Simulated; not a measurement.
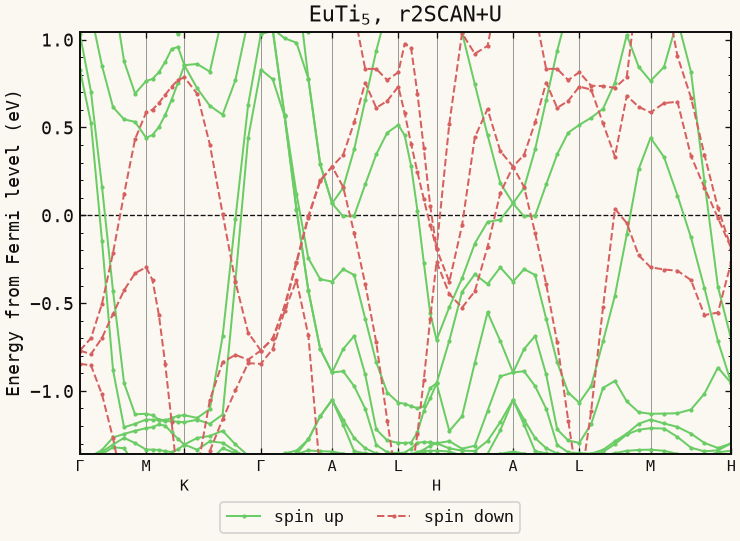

Describe the figure.

Band structure of EuTi$_{5}$, space group P6/mmm (No. 191), 6 atoms in the cell, a structure borrowed from another compound. Level of theory: DFT with r2SCAN, PAW plane waves, Ueff = 4.08 eV on Eu f; Ueff = 6.07 eV on Ti d, spin-polarised, 5×5×6 k mesh. Energies are counted from the Fermi level. The path runs straight from each named point to the next. The path has few k points, so lines between them are rough.

A metal: bands cross the Fermi level along this path. At L the nearest levels lie 1.07 eV below and 0.51 eV above the Fermi level.

The structure was built from a prototype or by substitution, so it need not be a known phase. The atoms aren't at rest in this cell (largest force 0.4 eV/Å), so the relaxed material can differ. Some starting moments didn't survive the run. The cell is at 69 GPa in this functional. Spin-orbit coupling is left out, which matters for Eu.

The run behind this (6 atoms in its input) took 18 min on one thread (processor not recorded). The program was a development build.
